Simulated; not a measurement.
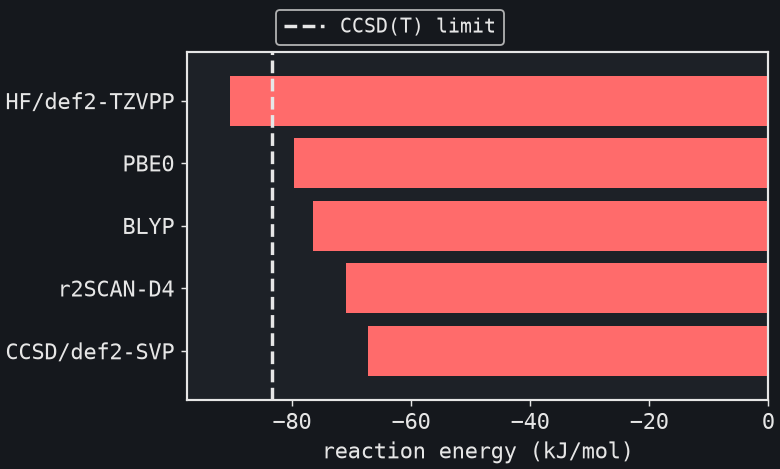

Electronic reaction energy of C₂H₄BFO₂ (OC1(O)CB1F) + H₂ ([H][H]) → C₂H₄BFO (OC1CB1F) + H₂O (O) (SMILES in brackets) at several levels (functionals in def2-TZVPP unless a basis is named), isolated molecules at PBE0-D4 triple-zeta geometries, minima by their frequencies, no zero-point or thermal terms. The line is frozen-core CCSD(T) at the basis limit (MP2 extrapolated from triple and quadruple zeta, plus CCSD(T) less MP2 in a smaller set). No dispersion term is added to PBE0 and BLYP. The distance of CCSD/def2-SVP to the limit includes basis error. The limit lies 4.1 kJ/mol from CCSD(T)/def2-TZVPP, so the line itself is uncertain by a part of that.

What range do the values span, the line included?

Answer. From −90.4 kJ/mol (HF/def2-TZVPP) to −67.2 kJ/mol (CCSD/def2-SVP).

Which level comes closest to the line (CCSD(T) limit), and which misses most?

Answer. Closest PBE0 (−79.7 kJ/mol), against −83.4 kJ/mol; farthest CCSD/def2-SVP (−67.2 kJ/mol).
